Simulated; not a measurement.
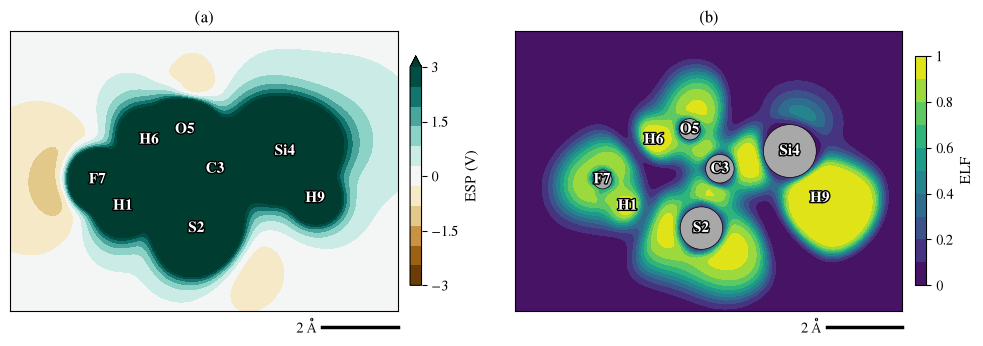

Figure 1: HF···CH4OSSi. (a) molecular electrostatic potential; (b) ELF on the plane of atoms C3, Si4 and H9. Grey discs cover the atomic cores in the ELF map.

The product side of a reaction path; geometry: PBE0-D4/def2-TZVP.

Level of theory: RKS PBE0-D4/def2-TZVPP.

```xyz
10

H     1.3998    1.6250   -1.6205
S     1.6791   -0.0771   -0.5394
C     0.1168   -0.0249   -0.0295
Si   -0.5902   -1.3494    1.1467
O    -0.7605    0.8932   -0.3603
H    -0.3616    1.5644   -0.9652
F     0.8320    2.3445   -1.9212
H    -1.0103   -0.6631    2.3932
H     0.4634   -2.3508    1.4111
H    -1.7685   -1.9618    0.4852
```

Interpret the plot.

- Atoms in the plane: H, S, C, Si, O and F.
- F7···H6 (1.72 Å): the ELF dips to about 0.15 between them; a closed-shell contact with the geometry of a hydrogen bond.
- C–O (1.31 Å): the ELF peaks at about 0.85 between the atoms (a shared but strongly polarised pair).
- C–S (1.64 Å): the ELF peaks at about 0.90 between the atoms: a covalent bond.
- C–Si (1.91 Å): the ELF peaks at about 1 between the atoms, as expected for a covalent bond.
- F–H (0.96 Å): the ELF climbs to about 0.95 towards the hydrogen, as it does in any bond to H (an ordinary covalent bond to hydrogen).
- The ELF also peaks beside S2, F7 and O5, away from the bonds: lone-pair regions.
- Outside the dense part of the complex the potential is most negative (−1.1 V) near F7.

Cost: the PBE0-D4/def2-TZVPP run behind this (10 atoms in its input) took 3.3 s of wall time on 4 threads of Arm Neoverse V1. Command: `dft run in.yaml --threads 4 --pin off --events-out ev --progress --plain --max-ram 9574MiB`. The host was shared with other jobs. The program was a development build.
